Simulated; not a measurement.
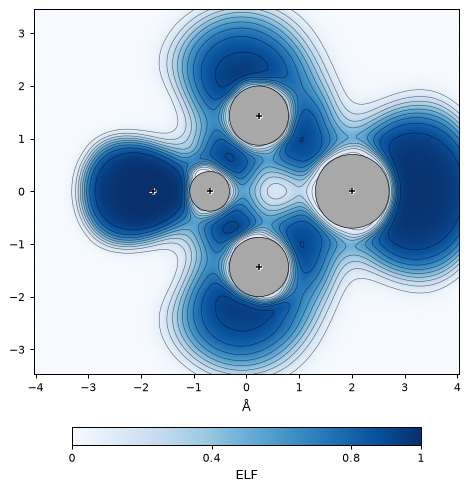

The electron localisation function on a plane through atoms (crosses mark nuclei in the plane; grey discs cover the cores).

The calculation used isolated molecule in a Gaussian basis; Kohn-Sham density functional theory, functional PBE0.

Candidates:
A. C$_{2}$H$_{6}$BCu
B. FH$_{3}$NOSi (charge +1)
C. CHS$_{2}$Si (doublet)

### Which system is this?

Candidate C: CHS$_{2}$Si on the molecular plane, which holds C, S, Si and H. C–S (1.71 Å): the ELF peaks at about 0.90 between the atoms: localised, covalent bonding. Si–S (2.28 Å): the ELF peaks at about 0.90 between the atoms; a shared electron pair.

Time and hardware: 3 timed runs behind this took 5.1 to 13 s of wall time each, on 1 to 2 threads of Intel Xeon Platinum 8259CL (Skylake/Cascade Lake) or Intel Xeon Platinum 8375C (Ice Lake). Shared hosts; development build.
